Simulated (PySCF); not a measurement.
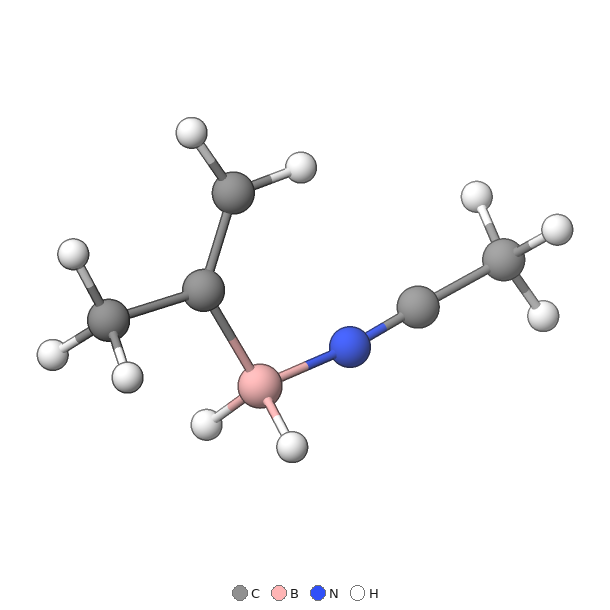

The picture shows a molecular structure as a ball-and-stick model. Every bond is drawn as one stick, whatever its order.

The computed structure is the end point of a GFN2-xTB optimisation. No frequency run is at hand to confirm it as a minimum.

**What is the molecular formula?**

C5H10BN, 17 atoms: 5 carbon, 10 hydrogen, 1 boron and 1 nitrogen.

**Describe its rings.**

It has no ring.

**Write the SMILES.**

C=C(C)[BH2-][N+]#CC

More results for the same structure follow; atom numbers are the same in all pictures, views and colours differ.

**Geometry**

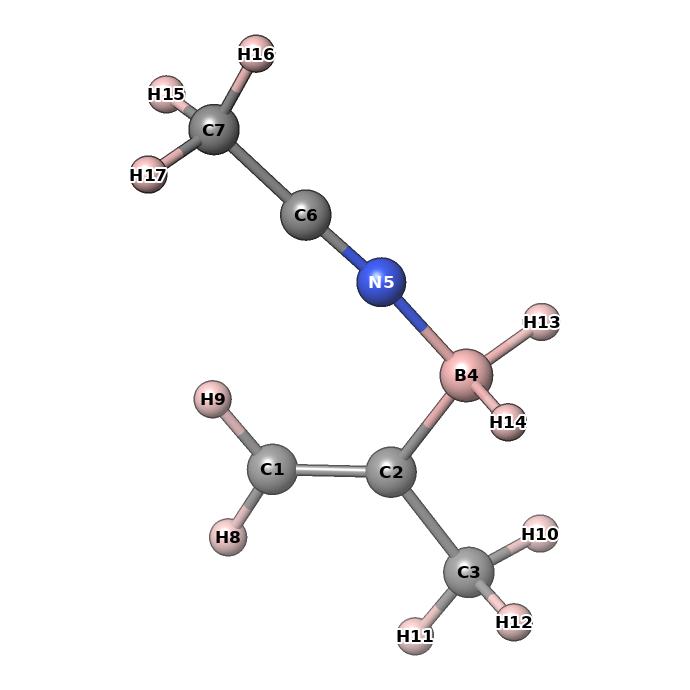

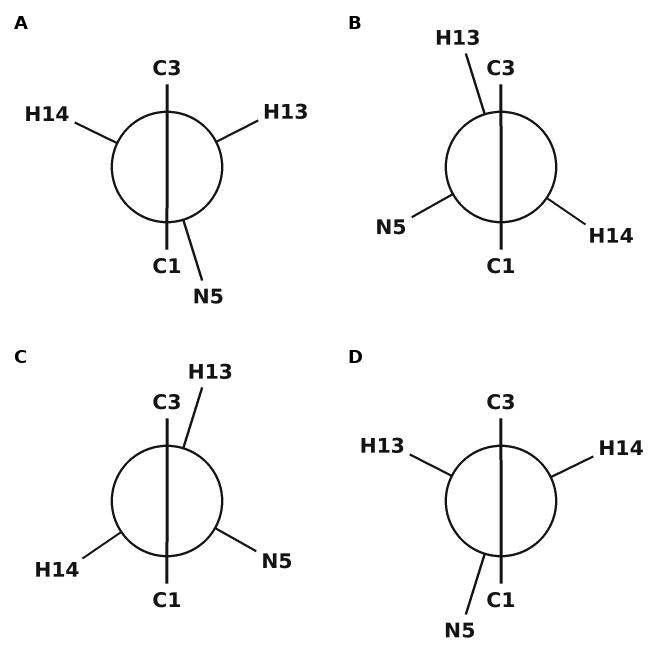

Atoms fade into the background with distance from the viewer. Bonds that would overlap in a projection are set slightly apart. No frequency run is at hand to confirm it as a minimum.

**Which Newman projection shows the view along C2–B4, with C2 in front?**

A. The torsion angle C3–C2–B4–N5 is 179°, antiperiplanar (anti).

**Electronic properties**

No frequency run is at hand to confirm it as a minimum. Method: CAM-B3LYP/def2-SVPD, gas phase (PySCF 2.14.0). Excitations: vertical, linear response.

Computed properties:

- dipole moment: 6.93 D
- HOMO energy (Kohn–Sham orbital): −7.56 eV
- LUMO energy (Kohn–Sham orbital): 0.42 eV
- HOMO–LUMO gap: 7.98 eV
- mean static polarisability: 87.7 bohr³
- lowest vertical singlet excitation: 5.16 eV
- its oscillator strength: 0.003
- brightest of the 8 lowest singlets: 7.00 eV
- its oscillator strength: 0.18

**Bond orders**

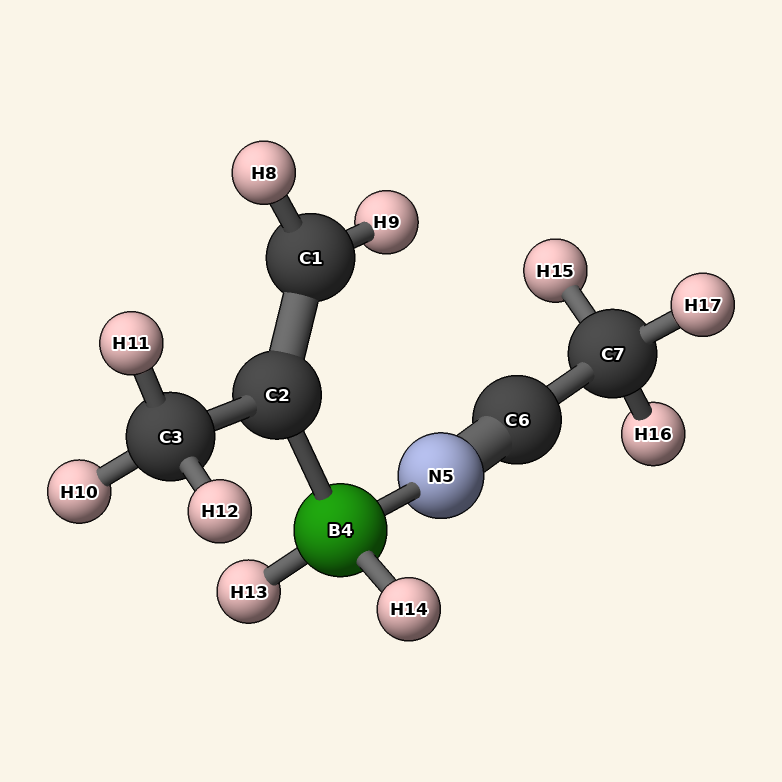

The thickness of each stick grows with its Mayer bond order. No frequency run is at hand to confirm it as a minimum. Level of theory: PBE0/pcSseg-1 (PySCF 2.14.0).

**Which bond between heavy atoms has the highest Mayer bond order?**

N5–C6, 2.59, at a length of 1.150 Å.

List the Mayer bond orders of C1–C2, C2–C3, C2–B4, B4–N5, N5–C6, C6–C7 (bonds between heavy atoms, one of each equivalent set). Atoms whose distances differ by more than 0.02 Å in this geometry are listed apart.

```
 bond  Mayer order  length (Å)
C1–C2         1.96       1.324
C2–C3         1.08       1.502
C2–B4         0.84       1.621
B4–N5         0.77       1.463
N5–C6         2.59       1.150
C6–C7         1.05       1.432
```

**Spin–spin coupling**

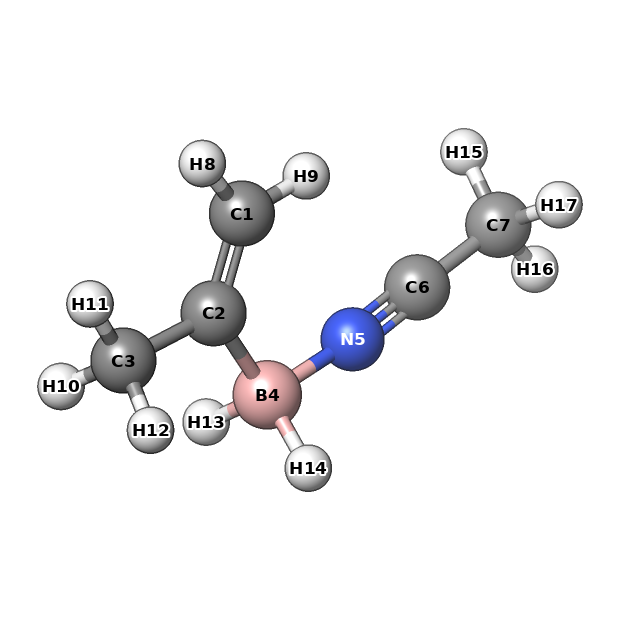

No frequency run is at hand to confirm it as a minimum. Level of theory: B3LYP/pcJ-1 indirect spin-spin coupling, non-relativistic, gas phase (PySCF 2.14.0). Isotopes: 11B, 13C, 1H, 15N.

Give the spin–spin coupling constants of these pairs, with the number of bonds between them: B4/H14, N5/C6, N5/H14, B4/C7, B4/H12, B4/H11, B4/H10, N5/H16.

| pair | bonds apart | J (Hz) |
| --- | --- | --- |
| B4, H14 | 1 | 103.2 |
| N5, C6 | 1 | −57.0 |
| N5, H14 | 2 | 2.7 |
| B4, C7 | 3 | 0.6 |
| B4, H12 | 3 | 2.3 |
| B4, H11 | 3 | 7.9 |
| B4, H10 | 3 | 2.2 |
| N5, H16 | 3 | −2.3 |

**Charges**

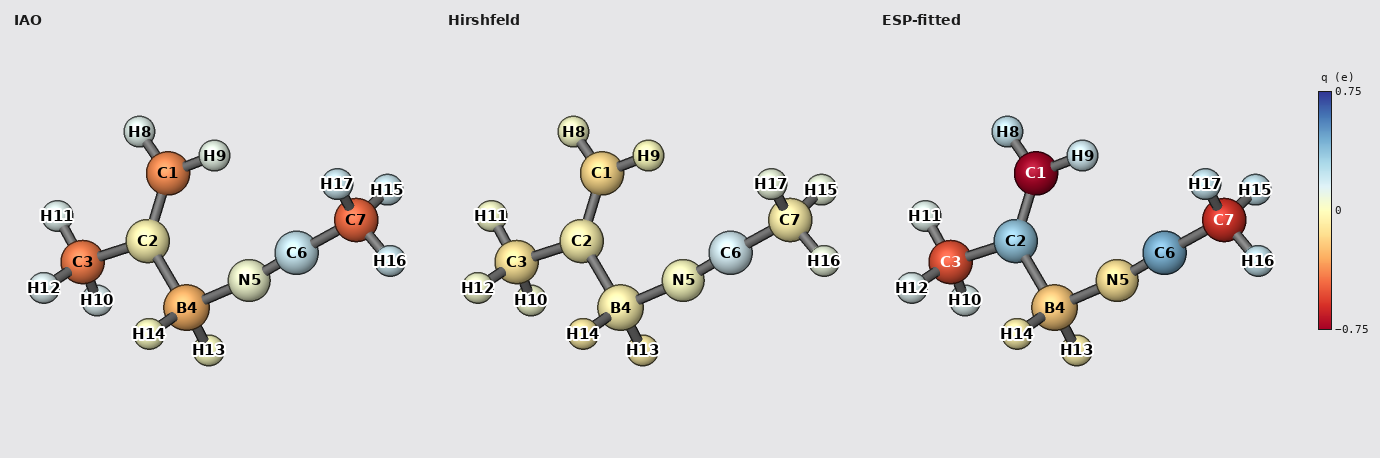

Atomic charges of one calculation by 3 schemes, on one colour scale. No frequency run is at hand to confirm it as a minimum. Level of theory: PBE0/pcSseg-1 (PySCF 2.14.0).

**Which scheme gives the most polar picture (largest mean size of the charges)?**

The ESP-fitted charges are the largest in size here, and the Hirshfeld charges the smallest.

**On which atom do the schemes disagree most?**

On C1 (from −0.73 to −0.16 e).

List the charges (e), one line for each set of equivalent atoms. Atoms whose distances differ by more than 0.02 Å in this geometry are listed apart.

```csv
atom,IAO,Hirshfeld,ESP-fitted
C1,−0.37,−0.16,−0.73
C2,−0.04,−0.05,0.36
C3,−0.41,−0.12,−0.51
B4,−0.27,−0.05,−0.21
N5,0.05,0.01,−0.12
C6,0.22,0.18,0.43
C7,−0.45,−0.06,−0.59
H8,0.13,0.03,0.22
H9,0.11,0.01,0.19
H10,0.14,0.04,0.14
H11,0.13,0.03,0.13
H12,0.14,0.04,0.14
H13,0.01,−0.08,−0.05
H14,0.01,−0.08,−0.05
H15,0.20,0.09,0.22
H16,0.20,0.09,0.22
H17,0.20,0.09,0.22
```

The geometry is semi-empirical. Around B such bond lengths and angles can be off by a tenth of an ångström or more and by several degrees, and values that hang on the shape move with them.

Wall times with 17 atoms in the input: PBE0/pcSseg-1 NMR shielding, 44 s; TDDFT CAM-B3LYP/def2-SVPD, 70 s; B3LYP/pcJ-1 indirect spin-spin coupling, 2.5 min. They ran on one thread of Intel Xeon at 2.7 GHz. Each time covers all that its run computed. The hosts were shared with other jobs, which can slow a run.
